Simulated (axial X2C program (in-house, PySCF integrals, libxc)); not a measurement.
# Relativistic diatomic calculation for BBe⁺

- system: BBe⁺. The reference is closed-shell BBe⁺; the roots are vertical excitation energies. The distance is the PBE0 minimum at charge 1.
- method: EOM-EE-CCSD, two-component X2C with atomic mean-field Coulomb and Gaunt terms, B dyall-av3z, Be dyall-acv3z (cores contracted) (axial X2C program (in-house, PySCF integrals, libxc))

## Input
```
{"zs": [5, 4], "q": 1, "bas": ["dyall-av3z", "dyall-acv3z"], "r0": 1.87, "eom": "ee", "thr": -2.0, "nmax": 88}
```

The line is the task of a batch: nuclear charges, charge, bases, a first guess of the distance and further settings. This report covers the levels named above. The log is that of the reference distance 2.211 Å.

Hardware: 1 thread of Arm Neoverse N1, 16 GiB of memory available, shared host.

Launched within a batch (the task file carries these settings):
```bash
python <driver script> task.json out
```

## Log
```
two-component X2C + atomic mean field  HF
basis functions 128  fitting functions 607  grid points 4359
iter        total energy     max residual
   1        -38.859748793     8.93e-02
   2        -38.865737454     5.06e-03
   3        -38.866218945     3.70e-03
   4        -38.866255780     1.14e-03
   5        -38.866258963     4.25e-05
   6        -38.866259036     2.77e-05
   7        -38.866259042     4.92e-06
   8        -38.866259042     1.08e-06
converged
one-electron -58.58175762  Coulomb 21.16285443  exact exchange -6.23300270  xc functional 0.00000000  nuclear repulsion 4.78676808  atomic mean-field constant -0.00112122
correlated 4  virtual 220  natural virtual 88  E(MP2) -0.083717809  MP2 remainder -0.005432709
iter   CCSD correlation   residual
   1     -0.097973794   1.79e-01
   2     -0.111985243   9.96e-02
   3     -0.113998711   3.52e-02
   4     -0.114817048   1.95e-02
   5     -0.115016414   7.01e-03
   6     -0.114931742   2.91e-03
   7     -0.114949847   9.58e-04
   8     -0.114960662   2.42e-04
   9     -0.114959750   1.05e-04
  10     -0.114960101   4.95e-05
  11     -0.114959993   2.38e-05
  12     -0.114960552   1.09e-05
  13     -0.114960553   3.38e-06
(T) -0.00401096382766801  T1 0.0515  D1 0.0656  max T2 0.252
EOM-EE-CCSD roots
2*Omega      energy/Eh   energy/eV  one-particle weight
    0       0.04593446      1.2499      0.971
    0       0.05426375      1.4766      0.944
    0       0.05426381      1.4766      0.944
    0       0.13848315      3.7683      0.678
    0       0.14782041      4.0224      0.708
    2       0.04593447      1.2499      0.971
    2       0.05417947      1.4743      0.944
    2       0.09019519      2.4543      0.880
    2       0.14780244      4.0219      0.708
    4       0.05409504      1.4720      0.944
    4       0.14778386      4.0214      0.708
    4       0.16266099      4.4262      0.418
    6       0.24524149      6.6734      0.000
```

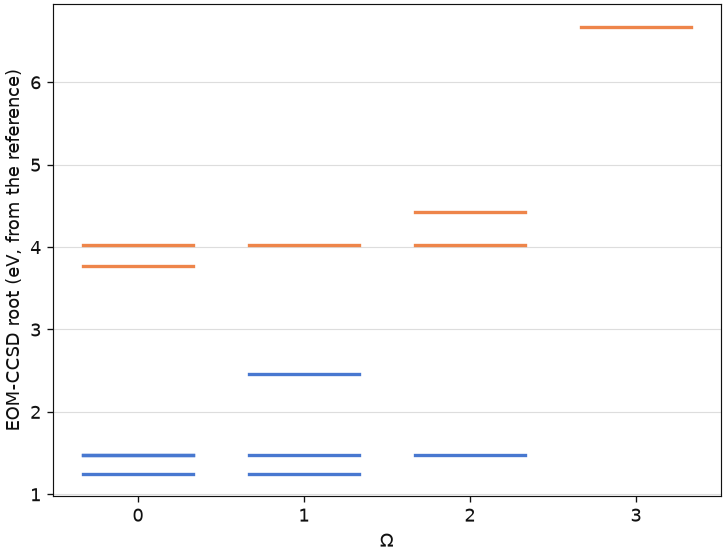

EOM-CCSD roots by Ω at 2.21 Å; roots whose one-particle weight is under 0.8 have the second colour. The lowest has Ω = 0 and lies at 1.250 eV, with one-particle weight 0.97. 6 of the 13 roots are less well described at this level.

## Summary

```
                                                                                                          quantity              value
                                                                                                           outcome          converged
                                                                                   HF energy of the reference BBe⁺  −38.86626 hartree
                                                                                  MP2 energy of the reference BBe⁺  −38.94998 hartree
CCSD energy of the reference BBe⁺ (with the MP2 share of the virtual spinors left out of the coupled-cluster step)  −38.98665 hartree
                                                                              CCSD(T) energy of the reference BBe⁺  −38.99066 hartree
                                          T1 diagnostic (spinor form; for a closed shell √2 times the usual value)              0.051
                                                                                                         wall time              7.2 s
                                                                                                       peak memory           0.46 GiB
```
